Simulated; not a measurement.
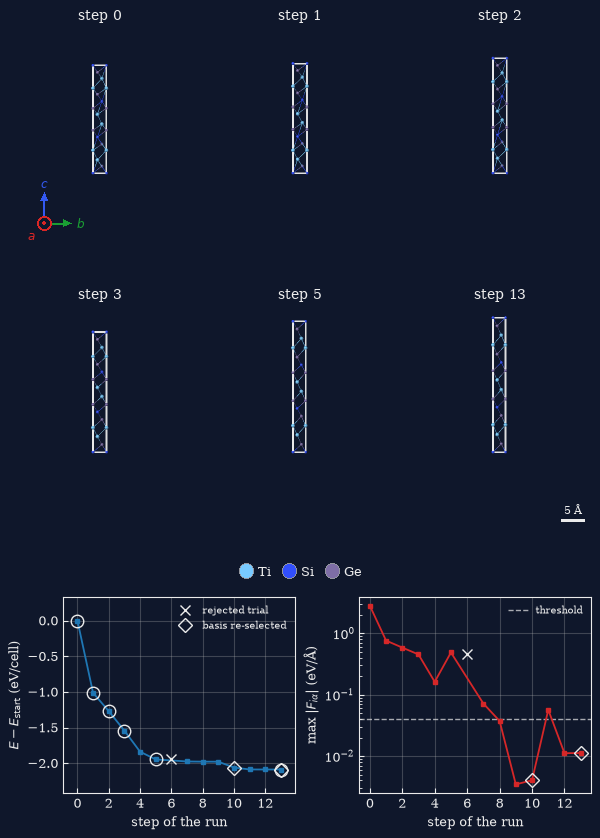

Frames of a relaxation of crystalline Ti₂SiGe₂ (a generated structure, set up in R-3m) (coarse preliminary run), marked on the history of the run. Style: ball-and-stick. Shown: the conventional cell (3 times the calculation's cell), along the a axis. Lengths and directions refer to the drawn axes.

Theory: DFT PBE, scalar-relativistic, plane waves, PAW. Set-up: plane-wave cutoff 420 eV; k-point mesh 6 × 6 × 6; occupations gaussian; smearing width 0.1 eV; no spin polarisation; cell and atoms relaxed; force threshold 0.04 eV/Å; at most 70 steps.

Describe the path.

The energy falls by 2.089 eV per cell of the calculation in 10 accepted moves (13 points after the start). Largest force component: 2.8 eV/Å at the start, 0.011 eV/Å at the end. The pressure goes from 20.92 to −0.01 GPa. The line search rejected the trial step at point 6 of the run, counted from 0. At 2 points the geometry stayed and the basis and grid were re-selected for the new cell (energy shift of 82.0 meV per cell of the calculation at most each time). The largest moves relative to the cell, 0.26 Å, are those of Ti atoms. By element the largest moves are Ti 0.26 Å, Ge 0.11 Å. Si stays in place. The drawn cell changes as follows: a = b 3.400 → 3.170 Å (−6.8 %), c 23.686 → 29.571 Å (+24.8 %); the volume changes by +8.5 %. Near-neighbour distances that change, for instance: Si–Ti 3.488 → 4.272 Å, Ge–Ti 2.383 → 2.749 Å, Ti–Ti 3.400 → 3.170 Å, Ti–Ti 2.896 → 2.814 Å. Among the angles between lasting bonds that change: Ti–Ge–Ti 91.0° → 70.4°, Ge–Ti–Ge 91.0° → 70.4°, Ti–Ge–Si 91.4° → 106.7°. The space group stays R-3m (No. 166). Energy changes below include the shifts from bases selected anew. From step 0 to 1: Ti atoms move most (0.10 Å), volume +11.7 %, energy −1.013 eV per cell of the calculation. From step 1 to 2: Ti atoms move most (0.06 Å), volume +1.8 %, energy −0.257 eV per cell of the calculation. From step 2 to 3: Ge atoms move most (0.03 Å), volume −0.3 %, energy −0.273 eV per cell of the calculation. From step 3 to 5: Ge atoms move most (0.10 Å), volume −5.1 %, energy −0.404 eV per cell of the calculation. From step 5 to 13: Ge atoms move most (0.07 Å), volume +0.8 %, energy −0.141 eV per cell of the calculation.

Cost: the PBE cell relaxation behind this (5 atoms in its input) took 64 s of wall time on one thread of Arm Neoverse V2, with a peak memory of 0.41 GiB. Command: `dft run input.yaml --threads 1 --pin off --max-ram 2560MiB --backend cpu --events-out ev --progress --plain --runs-dir out`. The host was shared with other jobs. The program was a development build.
